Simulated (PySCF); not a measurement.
C₄H₁₀FNSi

```xyz
17

F     1.5094   -0.2982   -2.1724
C     0.8792   -0.6821   -0.9923
Si    1.9655   -0.2024    0.5201
C    -0.4174    0.0796   -0.8336
C    -1.5066   -0.5828    0.0228
C    -1.4686    0.6767    0.8959
N    -0.2505    1.1063    0.2061
H     0.6988   -1.7552   -1.1060
H     2.4366    1.1677    0.3841
H     1.2575   -0.5140    1.7566
H     3.1305   -1.1002    0.4350
H    -0.7790    0.4527   -1.7990
H    -2.4484   -0.7925   -0.4775
H    -1.1559   -1.4758    0.5335
H    -1.3145    0.5253    1.9658
H    -2.3305    1.3339    0.7464
H    -0.2132    2.0731   -0.0954
```

Geometry: GFN2-xTB.

All numbers below come from PySCF, CAM-B3LYP/def2-SVPD, SCF density, gas phase.

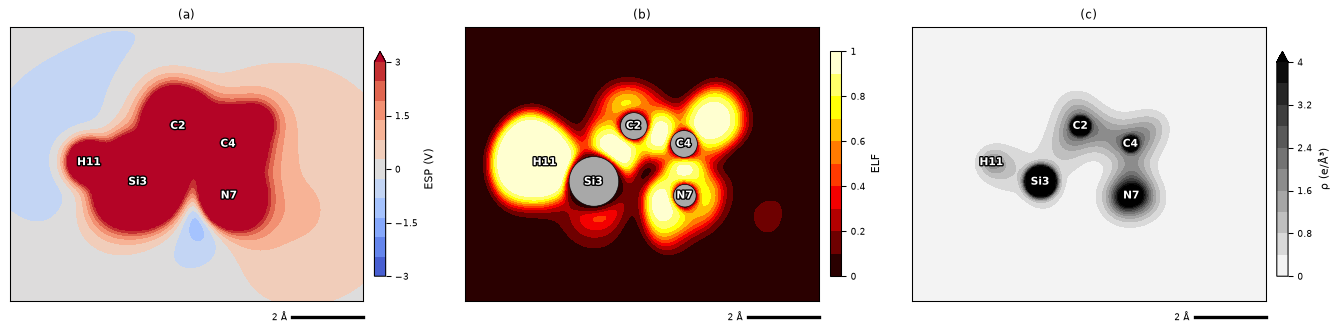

Figure 1. (a) electrostatic potential; (b) electron localisation function; (c) total electron density on the plane of atoms C2, Si3 and H11. Grey discs cover the atomic cores in the ELF map.

Read the bonding off the picture.

The plane passes through C, Si, N and H nuclei.
C–N (1.47 Å): the density is about 1.9 e/Å³ at the midpoint; the ELF peaks at about 0.95 between the atoms; a shared electron pair.
C–C (1.51 Å): the density is about 1.8 e/Å³ at the midpoint; the ELF peaks at about 0.95 between the atoms: a covalent bond.
C–Si (1.92 Å): ρ at the midpoint is about 0.94 e/Å³; the ELF peaks at about 1 between the atoms (a shared electron pair).
Si–H (1.47 Å): ρ at the midpoint is about 0.78 e/Å³; the ELF climbs to about 1 towards the hydrogen, as it does in any bond to H.
In this plane, outside the dense part of the molecule, the potential is most negative (−1.1 V) near N7.

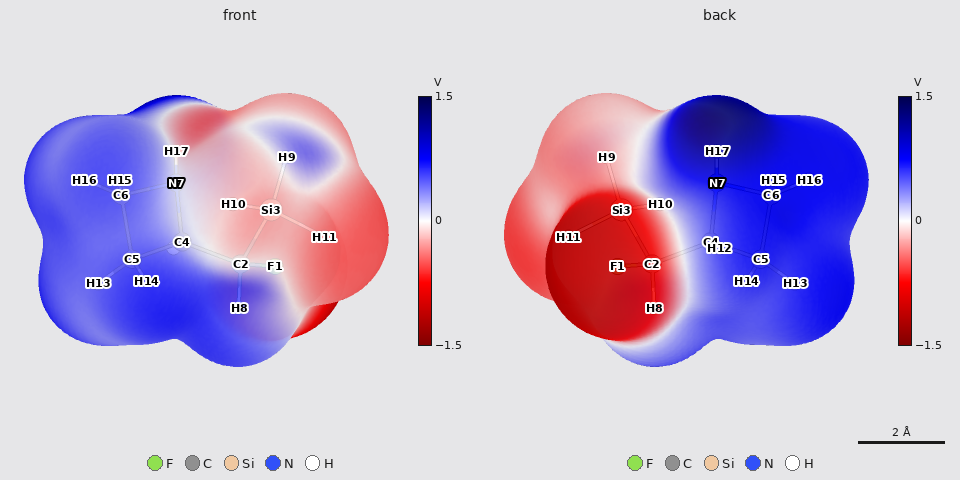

Figure 2. The electrostatic potential painted on the density surface at 0.001 e/bohr³, seen from the front and from behind; the colour scale runs from red (negative) to blue (positive).

Describe the electrostatic potential map.

The most negative region (about −1.2 V) lies over F1, the most positive (about +1.3 V) over H17.

Time and hardware: the TDDFT CAM-B3LYP/def2-SVPD run behind this (17 atoms in its input) took 2.4 min of wall time on one thread of Intel Xeon at 2.5 GHz, with a peak memory of 1.1 GiB. The host was shared with other jobs, which can slow a run.
